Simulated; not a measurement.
# BeCl₂ seen along its three axes

BeCl₂, orthorhombic, space group Cmmm (No. 65), a = 7.050 Å, b = 8.103 Å and c = 3.030 Å. The picture shows the structure after relaxing cell and atoms with PBEsol.

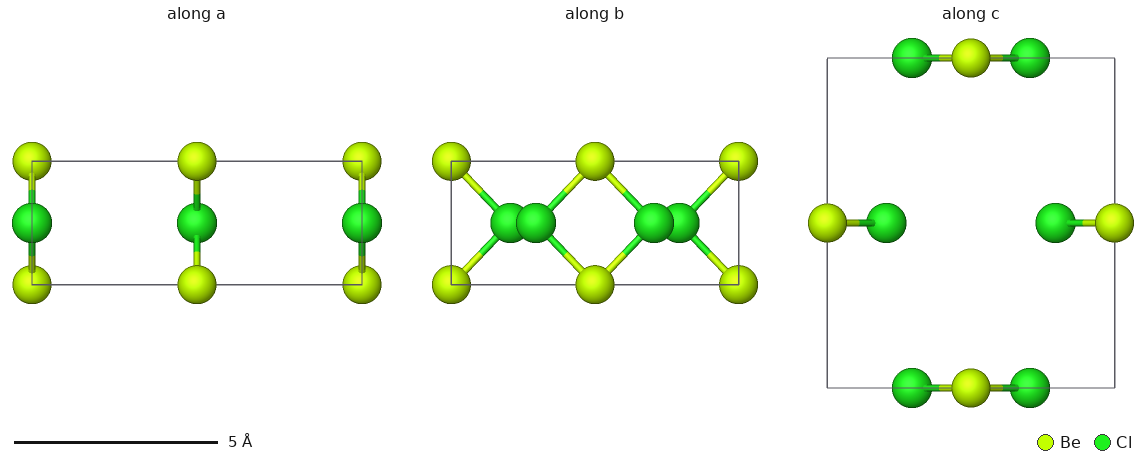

All three outlines are rectangles: b and c (8.10 by 3.03 Å) down a, a and c (7.05 by 3.03 Å) down b and a and b (7.05 by 8.10 Å) down c.

Atoms that lie behind one another merge in such a view: the 14 balls drawn show at 9 places down a, 10 places down b and 10 places down c.

This arrangement was built for the calculation; it isn't taken from a measured crystal.

Run time: 1.4 s on 4 threads of Intel Xeon Platinum 8488C (Sapphire Rapids), shared host (cell relaxation, PBEsol, BeCl2, 3 atoms, k-mesh 4×4×8, cutoff 420 eV).
